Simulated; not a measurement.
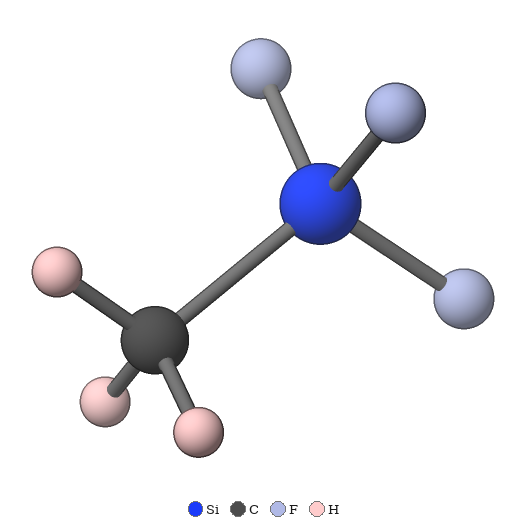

Ball-and-stick drawing of a structure. Every bond is drawn as one stick, whatever its order.

The geometry was computed by an optimisation with PBE0-D4/def2-TZVP.

What does the picture show?

It has 8 atoms: 1 carbon, 3 hydrogen, 3 fluorine and 1 silicon (CH3F3Si). The point group is C3v. Coordination: 1 Si tetrahedral; 1 C tetrahedral.

The parts below concern this one geometry. Atoms keep their numbers from picture to picture.

## Electronic properties

Properties computed with RKS r2SCAN-D4/def2-TZVPP.

Question: What is the dispersion correction?

Answer: −3.2 kJ/mol.

## Dipole moment

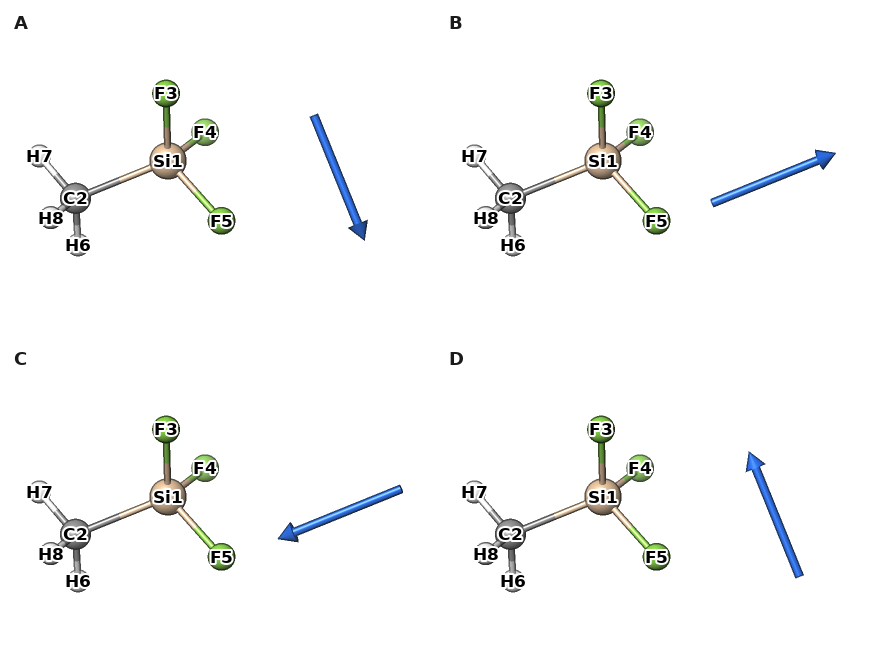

The same molecule four times, each with an arrow. Properties computed with RKS PBE0-D4/def2-TZVP.

Question: Which arrow points along the dipole moment, from the negative to the positive end?

Answer: C. The dipole moment is 2.40 D; it points from the side of F3, F4, F5 to the side of H6, H7, H8 (the outermost atoms at the two ends).

## Charges

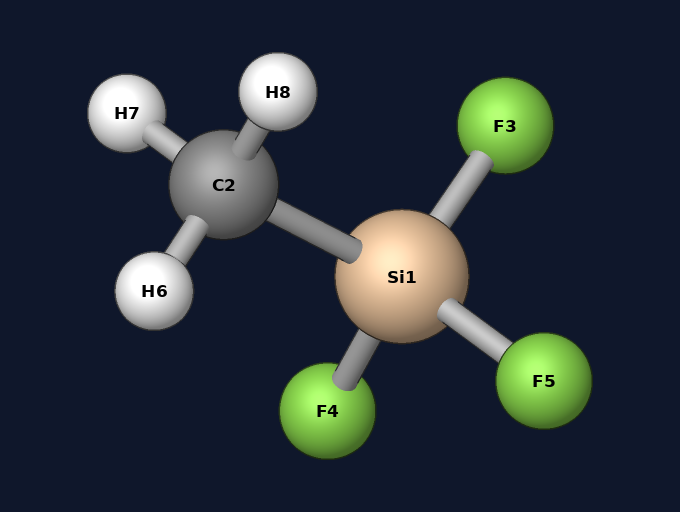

The questions are on Mulliken charges. Method: RKS PBE0-D4/def2-TZVP.

Question: Which atom carries the highest charge (most positive or least negative)?

Answer: Si1 (0.93 e).

Question: And the lowest?

Answer: C2 (−0.52 e).

Give the Mulliken charges atom by atom.

| atom | value (e) |
| --- | --- |
| Si1 | 0.93 |
| C2 | −0.52 |
| F3 | −0.29 |
| F4 | −0.29 |
| F5 | −0.29 |
| H6 | 0.16 |
| H7 | 0.16 |
| H8 | 0.16 |

Mulliken values depend strongly on the basis set and can even reverse the polarity of a bond.

Wall time of the runs with 8 atoms in the input: r2SCAN-D4/def2-TZVPP, 4.3 s; PBE0-D4/def2-TZVP relaxation, 22 s; PBE0-D4/def2-TZVP vibrational analysis, 2.3 min. They ran on 2 threads of AMD EPYC 7R13. Launch command: `dft run in.yaml --threads 2 --pin off --events-out ev --progress --plain --max-ram 32768MiB --backend cpu`. This isn't a like-for-like benchmark. The hosts were shared with other jobs. The program was a development build.
